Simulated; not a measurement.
# Mo/AlN/W, plane by plane

A film of AlN between Mo and W, with empty space beyond the electrodes. The atoms were relaxed with PBE.

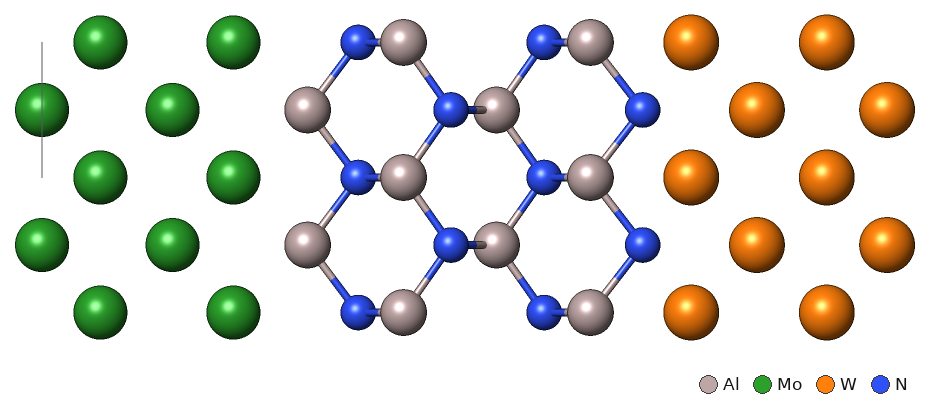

AlN has the zinc-blende structure here. Left to right the picture shows four planes of Mo, eight planes that each hold Al or N, and four planes of W. From its first to its last plane the AlN film measures 7.82 Å. Next to it the electrodes' nearest planes stand 1.73 Å away on the left and 1.13 Å on the right. To share one net in the plane, the materials are stretched (+) or compressed (−) along the interface: AlN by +1.2 % and W by −0.6 %.

| plane | atoms | distance to the next (Å) |
| --- | --- | --- |
| 1 | 1 Mo | 1.36 |
| 2 | 1 Mo | 1.68 |
| 3 | 1 Mo | 1.42 |
| 4 | 1 Mo | 1.73 |
| 5 | 1 Al | 1.18 |
| 6 | 1 N | 1.06 |
| 7 | 1 Al | 1.11 |
| 8 | 1 N | 1.06 |
| 9 | 1 Al | 1.11 |
| 10 | 1 N | 1.08 |
| 11 | 1 Al | 1.22 |
| 12 | 1 N | 1.13 |
| 13 | 1 W | 1.53 |
| 14 | 1 W | 1.63 |
| 15 | 1 W | 1.41 |
| 16 | 1 W |  |

Cost of the run (relaxation of atoms, PBE, AlMoWN, 16 atoms, k-mesh 8×8×1, cutoff 420 eV): 2 min of wall time on 4 threads of Arm Neoverse V1, shared host.
